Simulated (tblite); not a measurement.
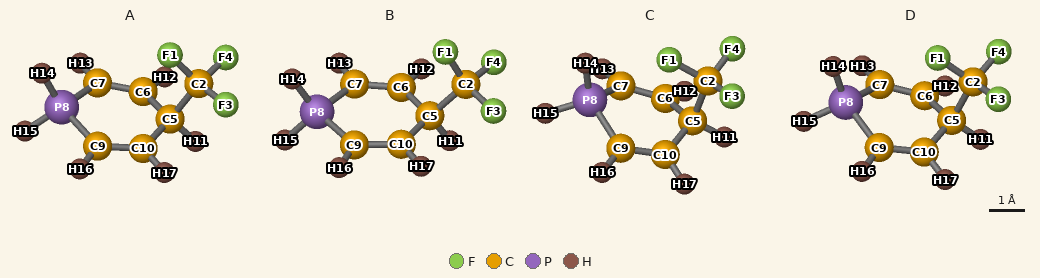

4 geometries from one relaxation of C6H7F3P (charge +1), in shuffled order. A ball-and-stick model, seen from a free direction.

The calculation used tblite 0.8.0, GFN2-xTB geometry optimisation, gas phase. 

Put them in the order of the run, from the start to the converged end.

B, A, D, C. They are steps 0, 47, 52, 69, at +33.8 kJ/mol, +13.7 kJ/mol, +8.24 kJ/mol relative to the last. Over 69 geometry steps the energy falls by 33.8 kJ/mol. The largest move after the best rigid fit is that of H14, 1.12 Å. By element the largest moves are H 1.12 Å, F 1.08 Å, P 0.58 Å, C 0.53 Å. Some distances before and after: P8–H14 1.417 → 1.375 Å, C2–F3 1.360 → 1.322 Å, C7–P8 1.747 → 1.784 Å, P8–H15 1.402 → 1.378 Å. Bond angles that change, for instance: C2–C5–C10 111.7° → 106.5°, P8–C9–C10 124.1° → 119.2°, C6–C5–H11 106.1° → 110.9°. Groups turn about C5–C6 by about 40°, C5–C10 by about 40°. The run took 0.46 s on 1 thread of Intel(R) Xeon(R) 6975P-C, on a shared host.
